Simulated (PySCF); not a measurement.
SiH4O2: excited-state calculation

- system: SiH4O2, SMILES O[SiH2]O
- method: TDDFT PBE0/def2-SVPD, vertical, gas phase, core orbitals frozen in the response (PySCF 2.14.0)

The geometry comes from this level: PBE0-D3(BJ)/def2-SVP.

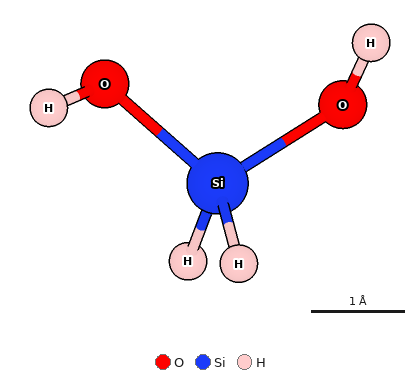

The structure (ball-and-stick view, seen at a tilt). Bond lengths as drawn: H–O 0.96 Å, H–Si 1.49 to 1.50 Å and O–Si 1.65 to 1.66 Å.

Input
```
{"job": {"kind": "uv", "xc": "PBE0", "basis": "def2-SVPD", "dynamic": true, "nstates": 6, "ntriplets": 0}, "charge": 0, "multiplicity": 1}
O      1.217011    -0.662655    -0.282761
Si    -0.048355     0.392269    -0.055367
O     -1.461598    -0.375449    -0.438079
H      1.958040    -0.583183     0.323328
H      0.008778     1.560328    -0.970602
H     -0.012011     0.850284     1.371823
H     -1.627167    -1.213094     0.004861
```

The first line tells a small driver script what to run in PySCF; the rest is the geometry in Å.

Launched with:
```bash
OMP_NUM_THREADS=1 python <driver script> task.json out
```

The program's output
```
coarse grid: 6280 points
cycle   1  E = -441.7367390435  dE =  2.148e-01  |g| = 8.811e-01  |ddm| = 2.759e+00
cycle   2  E = -441.4793135079  dE =  2.574e-01  |g| = 1.441e+00  |ddm| = 1.871e+00
cycle   3  E = -441.8829379546  dE = -4.036e-01  |g| = 5.062e-02  |ddm| = 1.158e+00
cycle   4  E = -441.8835355000  dE = -5.975e-04  |g| = 1.299e-02  |ddm| = 9.144e-02
cycle   5  E = -441.8835578237  dE = -2.232e-05  |g| = 8.661e-03  |ddm| = 1.782e-02
cycle   6  E = -441.8835718300  dE = -1.401e-05  |g| = 8.193e-04  |ddm| = 6.736e-03
cycle   7  E = -441.8835719778  dE = -1.478e-07  |g| = 1.150e-04  |ddm| = 1.145e-03
final grid: 55832 points
cycle   8  E = -441.9492884238  dE = -1.034e-05  |g| = 5.527e-03  |ddm| = 2.196e-02
cycle   9  E = -441.9492806503  dE =  7.773e-06  |g| = 8.510e-03  |ddm| = 1.057e-02
cycle  10  E = -441.9492940786  dE = -1.343e-05  |g| = 1.462e-04  |ddm| = 6.540e-03
cycle  11  E = -441.9492940838  dE = -5.213e-09  |g| = 5.482e-05  |ddm| = 2.564e-04
cycle  12  E = -441.9492940845  dE = -6.844e-10  |g| = 1.752e-05  |ddm| = 8.142e-05
```

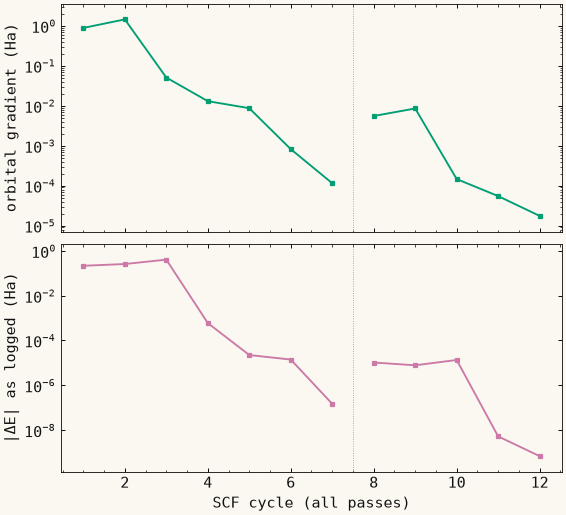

Convergence of the self-consistent field: orbital gradient and size of the energy change against the SCF cycle. The dotted line marks the change from a coarse to the final integration grid. The first 7 cycles use a coarse grid, the final grid takes over at cycle 8, and the field converges after 12 cycles in all.

```
converged SCF energy = -441.9492940845

Static polarisability (au): isotropic 35.504, principal 34.164 35.414 36.933

Singlet excitations
state   eV       nm        f      main configurations
  1   7.4129    167.3   0.00956   H->L 0.94
  2   7.5585    164.0   0.00567   H->L+1 0.95
  3   8.3738    148.1   0.02923   H-1->L 0.91
  4   8.5999    144.2   0.03952   H-1->L+1 0.57, H-2->L 0.28
  5   8.6547    143.3   0.02585   H->L+2 0.94
  6   8.8461    140.2   0.05731   H-2->L+1 0.36, H-1->L+1 0.28, H-2->L 0.24
```

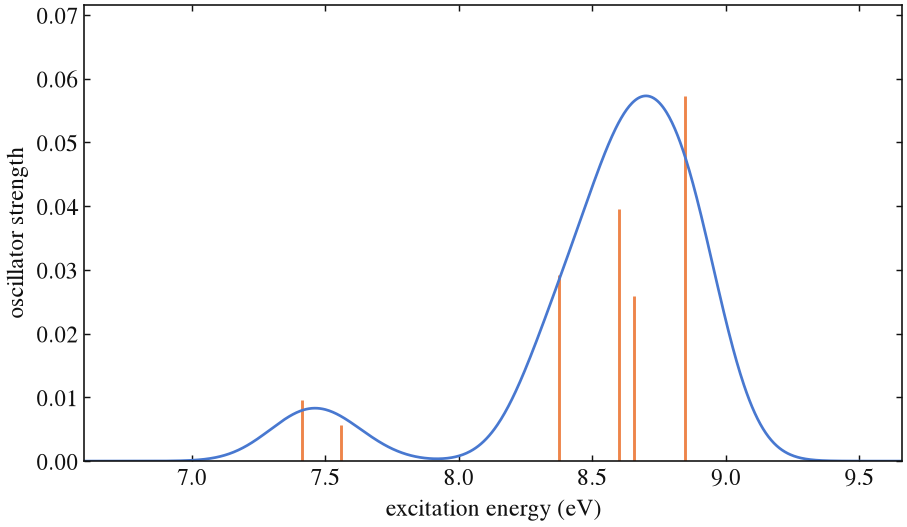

Computed excitations as sticks (degenerate states added up, dark ones marked on the axis), with a Gaussian envelope of 0.35 eV full width at half maximum, scaled to the tallest. Of the 6 states the lowest lies at 7.41 eV (f = 0.010); the strongest line is at 8.85 eV, or 140 nm (f = 0.057).

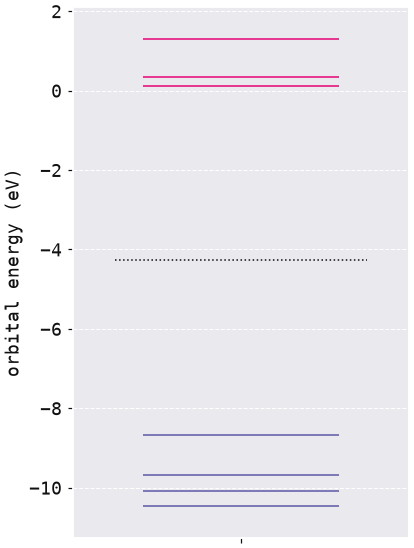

Orbital energies near the frontier; the dotted line parts filled from empty levels, and levels within 0.02 eV of each other stand side by side. Highest filled −8.66 eV, lowest empty 0.12 eV, 8.78 eV apart.

Key numbers

```csv
quantity,value
outcome,converged
total energy,−441.949294 hartree
HOMO,−8.66 eV
LUMO,0.12 eV
dipole moment,2.13 D
mean polarisability,35.50 a.u.
lowest excitation,7.41 eV
hardware,"1 CPU thread, shared host"
wall time,6.5 s
peak memory,0.45 GiB
```

Hardware: one thread of AMD EPYC. The machine was shared with other jobs.
